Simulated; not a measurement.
# Structure: 1T-MgF₂ bilayer

1T-MgF₂ bilayer; a = 3.108 Å in the plane. Cell and atoms were relaxed with PBE with D4 dispersion.

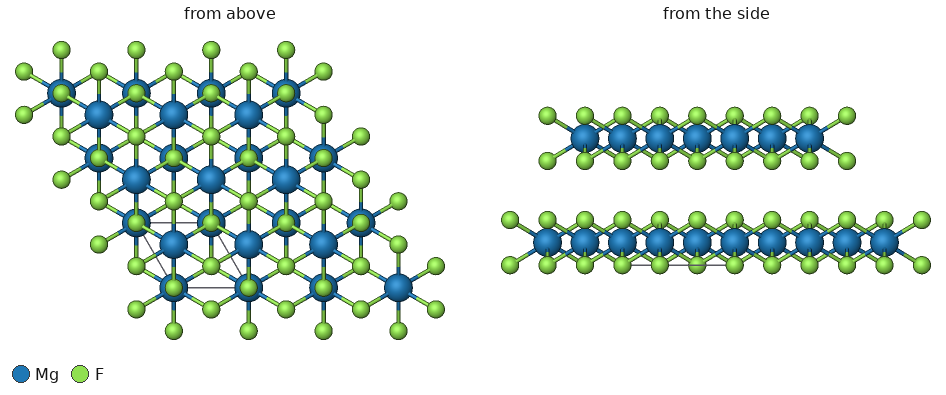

Two layers lie on one another. The gap between them, from the highest nuclei of one to the lowest of the next, measures 2.45 Å, and no bonds cross it. The closest atoms on its two sides are 3.04 Å apart. Around each Mg lie six F, 2.02–2.03 Å away.

Measured cost: 3.4 min on 2 threads of Arm Neoverse N1, overloaded host (cell relaxation, PBE-D4, MgF2, 6 atoms, k-mesh 12×12×1, cutoff 420 eV).
